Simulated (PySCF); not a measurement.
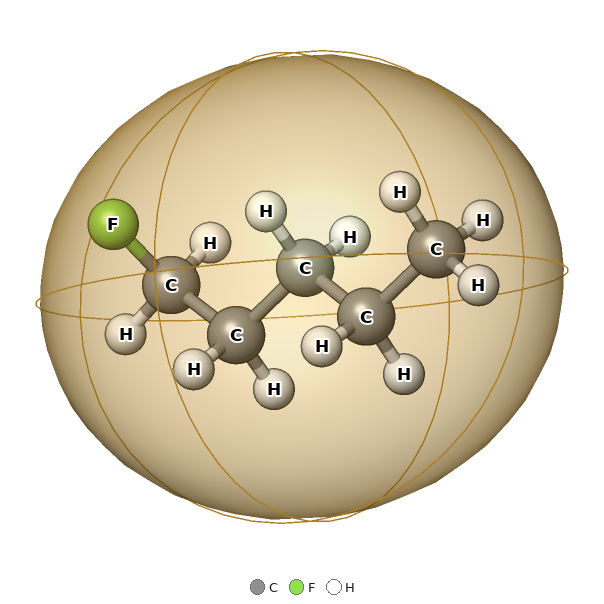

The ellipsoid shows the static dipole polarisability: its half-axes are proportional to the principal values. The computed structure is the end point of a GFN2-xTB optimisation. No frequency run is at hand to confirm it as a minimum. Method: PBE0/def2-SVPD (PySCF 2.14.0).

Give the principal values, the mean and the anisotropy.

Answer. Principal values 57.0, 59.9, 74.7 bohr³; mean 63.9 bohr³ (9.46 Å³); anisotropy 16.4 bohr³, so the longest axis is 1.31 times the shortest.

Run time: the TDDFT PBE0/def2-SVPD run behind this (17 atoms in its input) took 29 s of wall time on one thread of Arm Neoverse V2, with a peak memory of 0.81 GiB. The host was shared, so the time is rough.
